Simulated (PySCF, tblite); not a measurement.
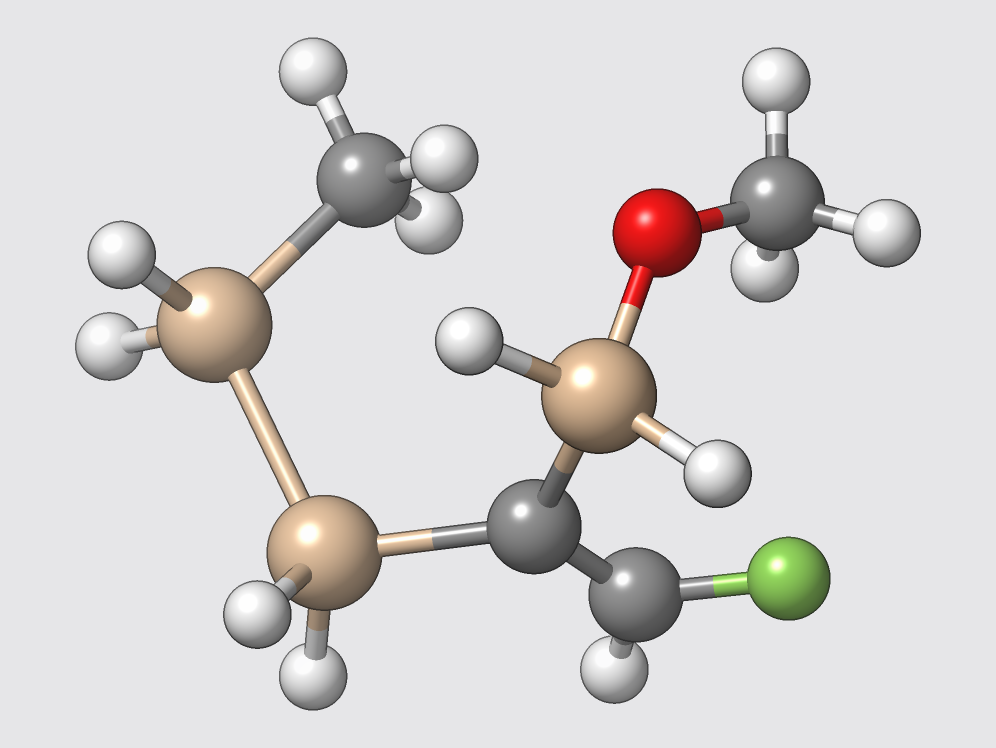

Ball-and-stick drawing of a structure. Colours: carbon grey, oxygen red, silicon light orange, fluorine green, hydrogen white.

The geometry was computed by an optimisation with GFN2-xTB. A GFN2-xTB frequency run at this geometry shows a minimum.

Describe the molecule.

It has 22 atoms: 4 carbon, 13 hydrogen, 1 fluorine, 1 oxygen and 3 silicon (C₄H₁₃FOSi₃). SMILES: `CO[SiH2]/C(=C\F)[SiH2][SiH2]C`. It has no ring. Among its groups: alkene, C–F bond, Si–H bond, Si–O bond. The point group is C1. Coordination: 2 C tetrahedral; 1 O bent; 3 Si tetrahedral; 2 C trigonal planar.

The parts below concern this one geometry. Atoms keep their numbers from picture to picture.

### Geometry

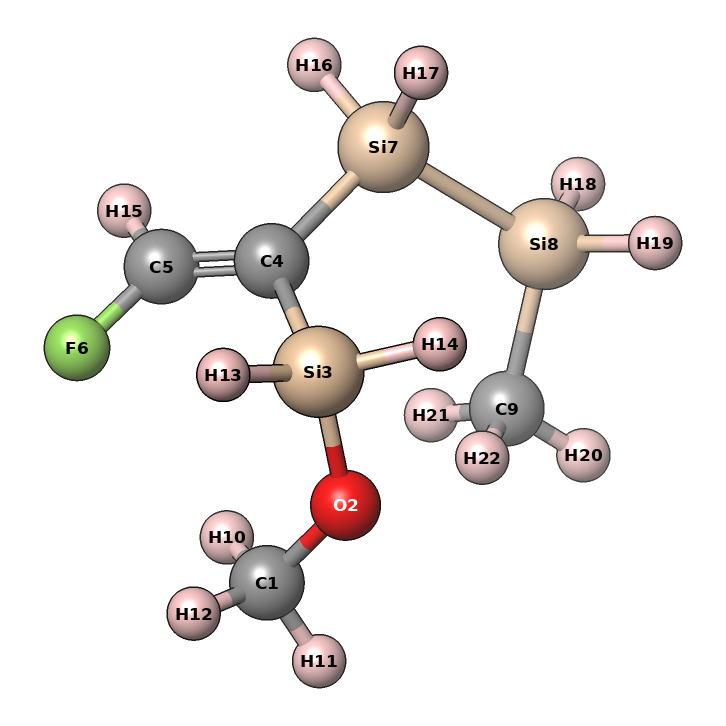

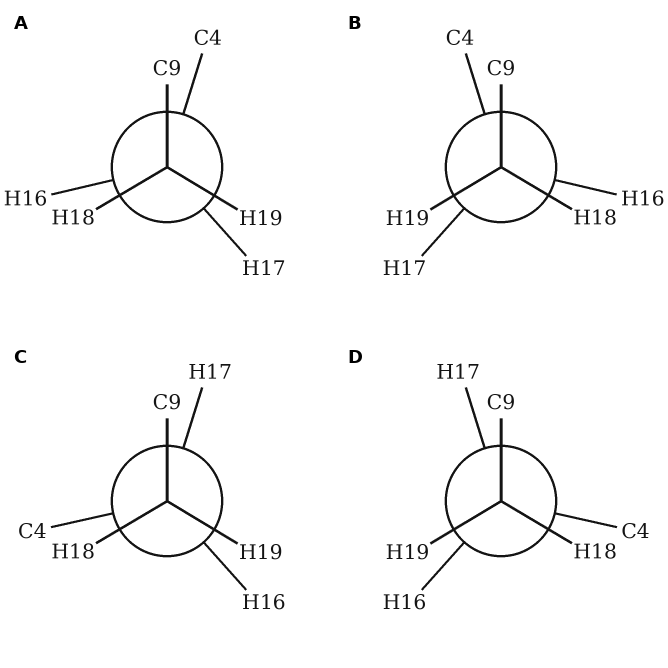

Distant atoms are faded towards the background colour. Bonds that would overlap in a projection are set slightly apart. A GFN2-xTB frequency run at this geometry shows a minimum.

Question: Which Newman projection shows the view along Si8–Si7, with Si8 in front?

Answer: A. The torsion angle C9–Si8–Si7–C4 is 17°, synperiplanar.

### NMR shielding

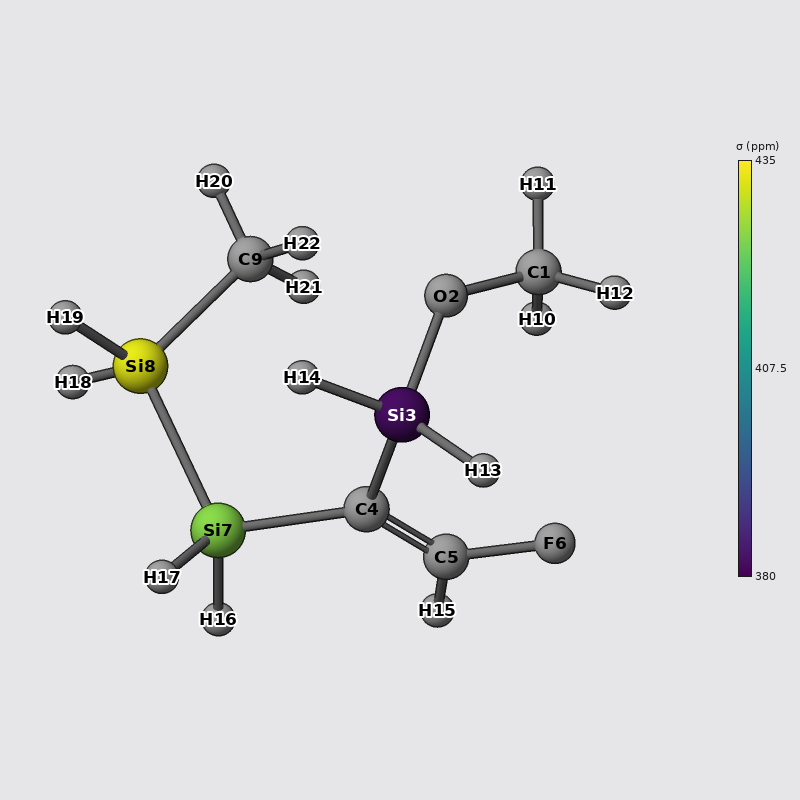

Atoms are coloured by their isotropic NMR shieldings (Si only, the others grey). A GFN2-xTB frequency run at this geometry shows a minimum. Level of theory: GIAO PBE0/pcSseg-1 NMR shielding, non-relativistic, gas phase (PySCF 2.14.0).

Give the isotropic NMR shieldings of the Si atoms atom by atom.

| atom | σ (ppm) |
| --- | --- |
| Si3 | 382.1 |
| Si7 | 424.9 |
| Si8 | 432.2 |

### Quadrupole coupling

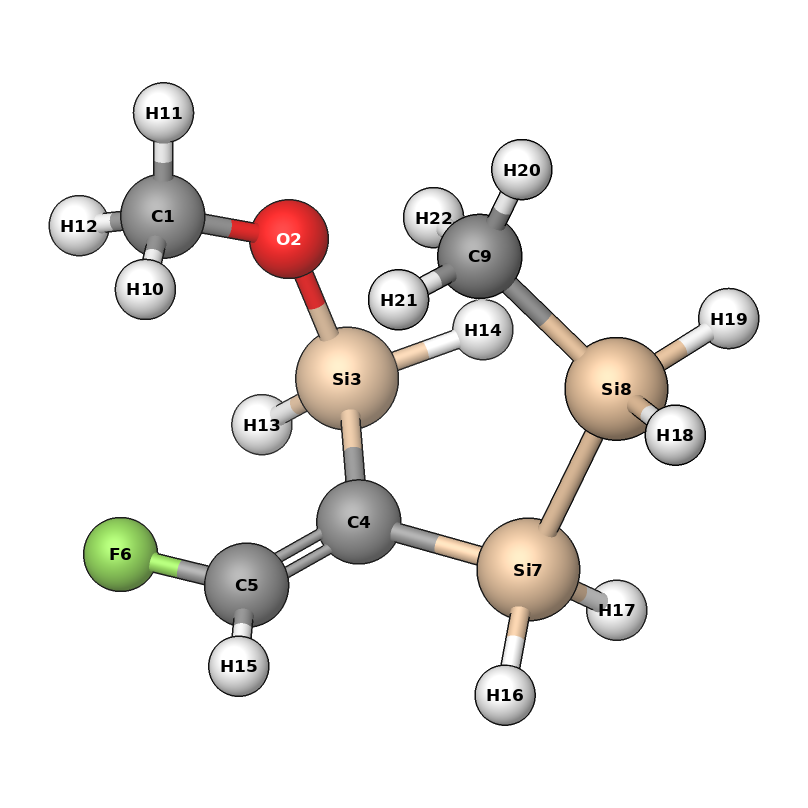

A GFN2-xTB frequency run at this geometry shows a minimum. Electric field gradients from the ground-state density, PBE0/pcSseg-1 (PySCF 2.14.0), non-relativistic apart from any core potentials.

Give the largest field-gradient component, the quadrupole coupling constant and the asymmetry for 17O at O2 (Q = −25.6 mb).

| atom | V_zz (a.u.) | e²qQ/h (MHz) | η |
| --- | --- | --- | --- |
| O2 | 1.709 | −10.28 | 0.34 |

### Charges

The questions are on ESP-fitted charges. A GFN2-xTB frequency run at this geometry shows a minimum. Level of theory: PBE0/pcSseg-1, gas phase (PySCF 2.14.0).

List the ESP-fitted charges.

```csv
atom,value (e)
C1,−0.31
O2,−0.31
Si3,0.54
C4,−0.29
C5,0.11
F6,−0.18
Si7,0.10
Si8,0.44
C9,−0.46
H10,0.14
H11,0.14
H12,0.15
H13,−0.09
H14,−0.11
H15,0.14
H16,−0.06
H17,−0.05
H18,−0.13
H19,−0.13
H20,0.12
H21,0.11
H22,0.12
```

The geometry is semi-empirical. Around Si such bond lengths and angles can be off by a tenth of an ångström or more and by several degrees, and values that hang on the shape move with them.

Wall-clock times with 22 atoms in the input: PBE0/pcSseg-1 NMR shielding in PySCF, 76 s, on one thread of Arm Neoverse V1. The hosts were shared, so the times are rough.
